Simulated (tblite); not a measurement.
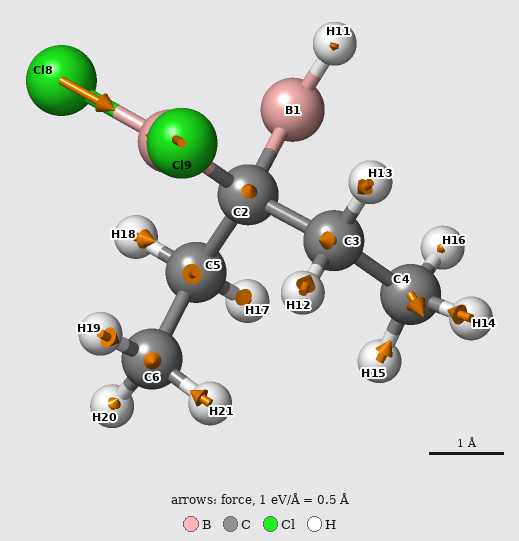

Starting geometry of C5H12B2Cl2 with the computed forces as orange arrows. The picture is a ball-and-stick view, seen face on.

These are results of GFN2-xTB geometry optimisation, gas phase (tblite), not measurements. 

What follows when this structure is relaxed?

It isn't relaxed: the largest force vector, on a Cl atom, is 1.99 eV/Å. The final displacements have little in common with the starting forces (cosine between the two patterns 0.28). The largest move after the best rigid fit is that of a Cl atom, 0.64 Å. By element the largest moves are Cl 0.64 Å, H 0.55 Å, B 0.09 Å, C 0.08 Å. Near-neighbour distances that change, for instance: B–Cl 1.854 → 1.720 Å, C–C 1.581 → 1.549 Å, C–H 1.116 → 1.090 Å, B–C 1.609 → 1.588 Å. Bond angles that change, for instance: B–C–B 105.8° → 100.5°, B–C–C 108.5° → 111.2°, H–C–H 105.2° → 107.3°. Among other motions, groups turn about B–C by about 25°, B–C by about 20°. The energy falls by 0.460 eV in 81 geometry steps. The run took 1.4 s on 1 thread of Arm Neoverse N1 (shared host).
